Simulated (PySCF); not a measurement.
## A study: C2HF3, SMILES `FC(F)=CF`

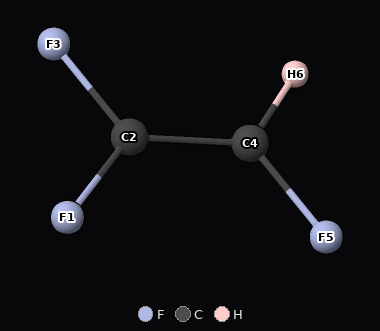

The molecule, with its atoms numbered as below. No frequency check shows the geometry to be a minimum.

Geometry (Å), atoms numbered from 1:

```
F1       0.6788    1.2589    0.0000
C2       0.4241   -0.0353    0.0000
F3       1.5466   -0.7383    0.0000
C4      -0.7669   -0.6110    0.0000
F5      -1.8963    0.0970    0.0000
H6      -0.9050   -1.6803    0.0000
```

### 1. Bonding charge

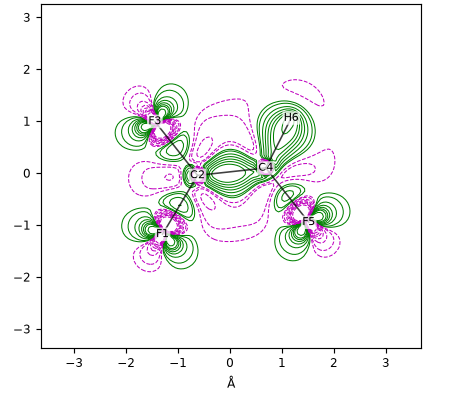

Deformation density (molecule less spherical, spin-averaged free atoms) in the molecular plane; contours at ±0.05 to ±0.8 e/Å³; solid green lines: gain, dashed magenta lines: loss.

PySCF calculation, B3LYP/def2-SVPD, gas phase; geometry: GFN2-xTB.

Q: Describe the bonding that the map shows.

A: C4–H6: +0.78 e/Å³ at the bond critical point (bond length 1.08 Å). C2–C4: +0.75 e/Å³ at the bond critical point (bond length 1.32 Å). F1–C2: +0.09 e/Å³ at the bond critical point (bond length 1.32 Å); up to 0.6 Å beside the axis the gain reaches +0.30 e/Å³. C2–F3: +0.08 e/Å³ at the bond critical point (bond length 1.32 Å); up to 0.6 Å beside the axis the gain reaches +0.30 e/Å³. C4–F5: −0.01 e/Å³ at the bond critical point (bond length 1.33 Å); up to 0.6 Å beside the axis the gain reaches +0.25 e/Å³. In all, 1.4 electrons gather in the regions of gain relative to the promolecule. A small or negative value marks a very polar bond, one between electron-rich atoms, whose free-atom densities already overlap strongly, a long bond to a heavier atom, or a closed-shell contact such as a hydrogen bond.

Q: Where do the Hirshfeld charges lie?

A: The highest Hirshfeld charge is on C2 (+0.17 e), the lowest on F5 (−0.10 e).

| atom | charge (e) |
| --- | --- |
| F1 | −0.07 |
| C2 | +0.17 |
| F3 | −0.08 |
| C4 | +0.02 |
| F5 | −0.10 |
| H6 | +0.07 |

### 2. Bond critical points

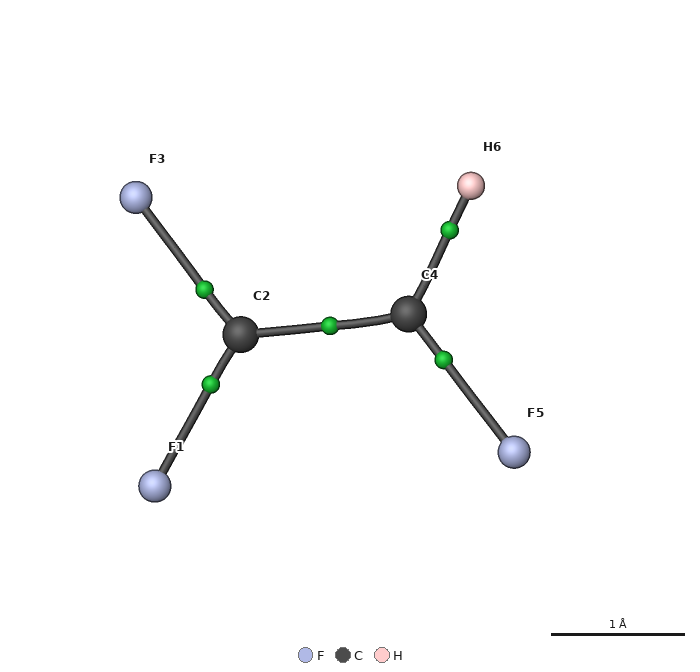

Molecular graph of the electron density (QTAIM): bond paths, bond critical points (green), ring points (magenta, if any); weak paths are dashed.

Q: How many critical points of each kind are there, and does the count close?

A: 6 nuclei, 5 bond, 0 ring and 0 cage critical points: 6 − 5 + 0 − 0 = 1, as the Poincaré–Hopf relation requires.

Q: Tabulate density, Laplacian, ellipticity and energy density at the bond critical points (atomic units).

A:
| bond | length (Å) | ρ (a.u.) | ∇²ρ (a.u.) | ε | H (a.u.) |
| --- | --- | --- | --- | --- | --- |
| C2–C4 | 1.323 | 0.351 | −0.98 | 0.83 | −0.396 |
| C4–H6 | 1.078 | 0.291 | −1.19 | 0.08 | −0.329 |
| F1–C2 | 1.319 | 0.277 | +0.11 | 0.22 | −0.408 |
| C2–F3 | 1.324 | 0.274 | +0.08 | 0.24 | −0.402 |
| C4–F5 | 1.333 | 0.260 | +0.24 | 0.08 | −0.369 |

Q: What kind of interaction is C4–F5?

A: Polar or intermediate (positive Laplacian, negative energy density H): ρ = 0.260, ∇²ρ = +0.24, H = −0.369 a.u.

### 3. Local ionisation energy

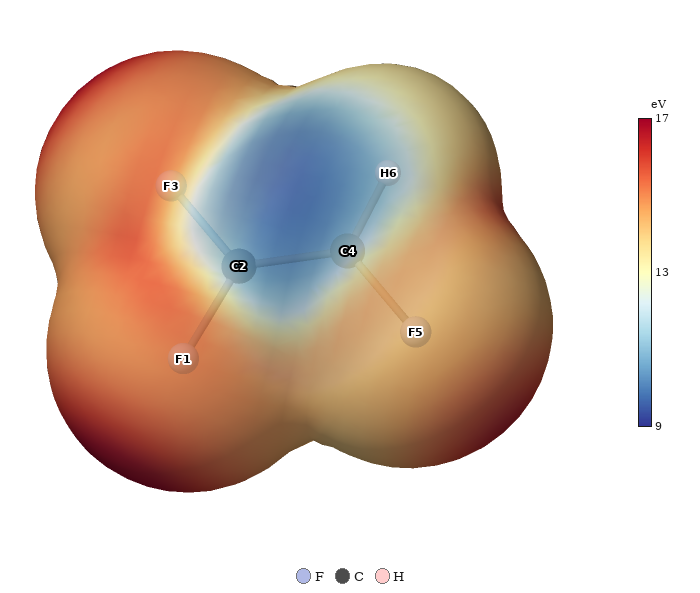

Average local ionisation energy on the surface of electron density 0.001 a.u.

Q: Locate the minima of the map.

A: The lowest value is 9.6 eV, off the molecular plane, over C4 (2.1 Å), and at like points elsewhere. Further minima include 14.0 eV, 1.7 Å from F5; 14.6 eV, 1.7 Å from F3, and at like points elsewhere. For comparison, the highest occupied orbital lies at −7.6 eV.

### 4. In an electric field

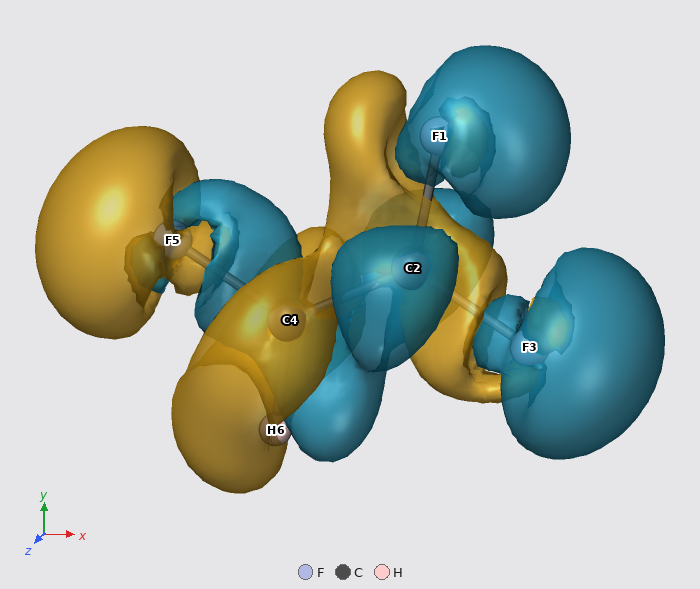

Change of the electron density in a uniform field of 0.21 V/Å, surfaces at ±0.001 e/Å³ (yellow: gain, teal: loss).

Computed with PySCF, B3LYP/def2-SVPD, geometry: GFN2-xTB.

Q: Along which Cartesian direction does the field point?

A: Along +x: electrons gather on the −x side, against the field.

Q: How large is the response?

A: The induced dipole is 0.37 D (along the field); α along this axis, from the fields in both directions, is 36 bohr³ (5.3 Å³).

Q: Which atoms gain and lose the most charge?

A: Electrons gather most on F5 (Hirshfeld charge changes by −0.011 e) and leave F3 most (+0.011 e); 0.036 electrons are displaced in all.

### 5. Removing or adding an electron

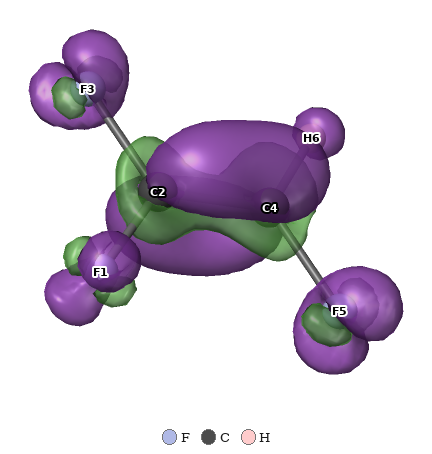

Fukui function f⁻ = ρ(N) − ρ(N−1) at fixed geometry, surfaces at ±0.06 e/Å³ (purple positive, green negative).

Q: Which atoms respond most to the removal of an electron?

A: f⁻ (Hirshfeld-condensed) is largest on C4 (0.24), C2 (0.20) and F5 (0.17); the vertical ionisation energy is 10.54 eV. Condensed values hint at sites of electrophilic attack but needn't mark the atom that reacts. Shares this close don't rank the sites. Orbital relaxation makes it negative in places (0.15 e in all).

The PySCF runs shown took 4.1 s, 8.3 s and 55 s on 1 thread of AMD EPYC 9R45 96-Core Processor (Zen 5), with other jobs on the host.
